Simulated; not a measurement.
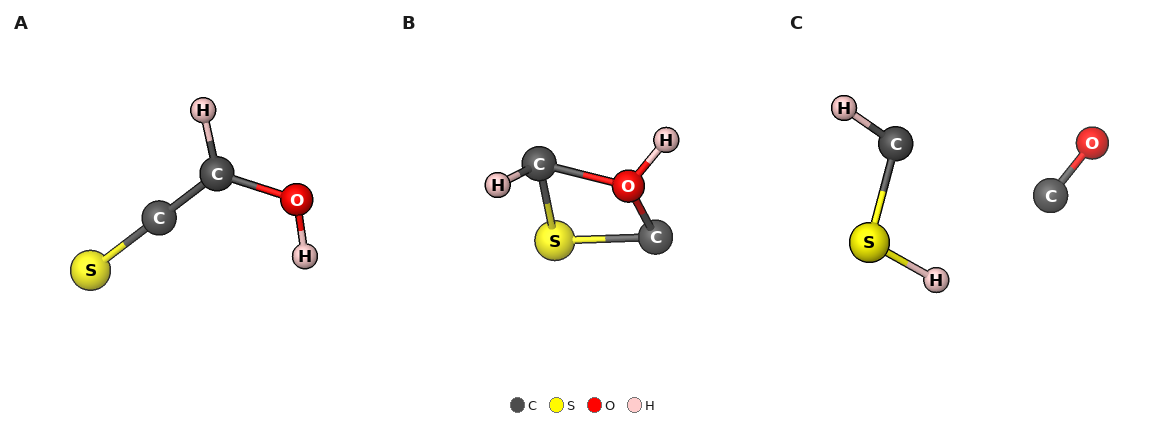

3 stationary structures of one formula. Geometries: PBE0-D4/def2-TZVP. Electronic energies: RHF-CCSD(T) (frozen core)/def2-TZVPP, without zero-point energy. No frequency run is at hand to confirm each as a minimum.

Question: Which structure is the most stable?

Answer: A is lowest (Cs); C lies 1.210 eV above it (Cs), B lies 4.474 eV above it (C1).

Cost: 3 timed runs behind this (CCSD(T)/def2-TZVPP; inputs of 6 atoms) took 34 to 38 s of wall time each, on 2 threads of Arm Neoverse V1. The hosts were shared, so the times are rough. The program was a development build.
